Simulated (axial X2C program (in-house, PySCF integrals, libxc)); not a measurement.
## Run report: MtSi⁺, relativistic diatomic calculation

- system: MtSi⁺, single determinant with Ω = 1 (not the lowest found).
- method: PBE0, two-component X2C with atomic mean-field Coulomb and Gaunt terms, Mt dyall-cv3z, Si dyall-v3z (cores contracted) (axial X2C program (in-house, PySCF integrals, libxc))

### Results in brief

```tsv
quantity	value
outcome	converged
bond length rₑ	2.217 Å
ωₑ	484.7 cm⁻¹
energy at the minimum	−44153.10133 hartree
depth below the fragments	3.96 eV
hardware	1 CPU thread, shared host
wall time	15 s
```

### Notes

To bear in mind: 5 of the 10 points asked for were kept.

### The input
```
{"zs": [109, 14], "q": 1, "bas": ["dyall-cv3z", "dyall-v3z"], "levels": ["PBE0", "HF", "PBEsol"], "cc": true, "r0": 2.45, "thr": -2.0, "nmax": 90, "npts": 10, "nst": 2, "ntry": 6}
```

The line is the task of a batch: nuclear charges, charge, bases, the levels to run, a first guess of the distance and further settings. This report covers PBE0 with spin-orbit coupling. The log is that of the reference distance 2.193 Å, started from orbitals converged before.

The run was one of a batch that the task file lists, launched with:
```bash
python <driver script> task.json out
```

### Output
```
two-component X2C + atomic mean field  PBE0
basis functions 267  fitting functions 1240  grid points 5081
iter        total energy     max residual
   1     -44153.101084194     1.69e-05
   2     -44153.101084205     2.15e-05
   3     -44153.101084212     1.08e-05
   4     -44153.101084220     4.31e-06
   5     -44153.101084223     2.53e-06
   6     -44153.101084223     8.84e-07
converged
one-electron -60089.09580755  Coulomb 16326.27202323  exact exchange -171.85495730  xc functional -530.15927311  nuclear repulsion 368.22819146  atomic mean-field constant -56.49126095
```

### The points of the curve

| R (Å) | E (hartree) | dipole (D; origin at the first atom, positive when the second is positive) | highest filled (eV) | lowest empty (eV) |
| --- | --- | --- | --- | --- |
| 2.061 | −44153.088853 | 3.92 | −13.56 | −10.99 |
| 2.127 | −44153.097585 | 4.25 | −13.36 | −10.82 |
| 2.193 | −44153.101084 | 4.60 | −13.17 | −10.66 |
| 2.270 | −44153.100289 | 5.03 | −12.96 | −10.48 |
| 2.346 | −44153.095743 | 5.47 | −12.77 | −10.32 |

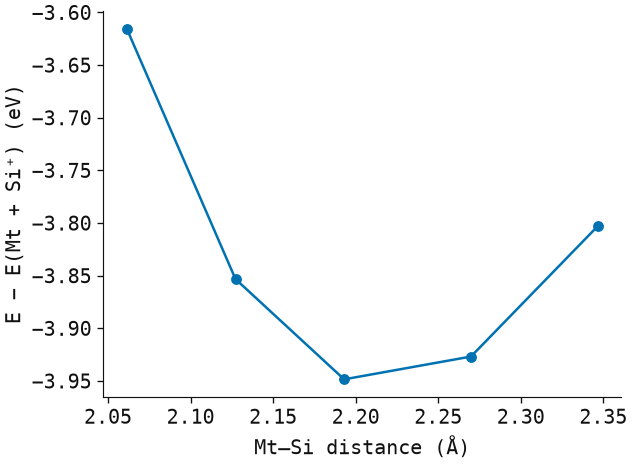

Fig. 1: Energy at 5 bond lengths, for one set of occupations held fixed; the line joins the points. A polynomial of degree 3 through 5 points gives rₑ = 2.217 Å, ωₑ = 484.7 cm⁻¹ and Bₑ = 0.1349 cm⁻¹. The minimum lies 3.96 eV below Mt + Si⁺, each computed as one determinant at the same level.

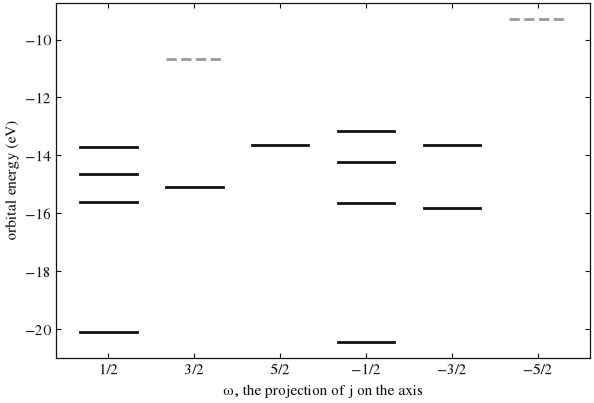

Fig. 2: Orbital energies near the frontier at 2.19 Å, filled (solid) and empty (dashed). The highest filled spinor (−1/2; 66 % Mt d, 20 % Mt s) lies at −13.17 eV, the lowest empty one (3/2; 83 % Mt d, 13 % Si p) at −10.66 eV.
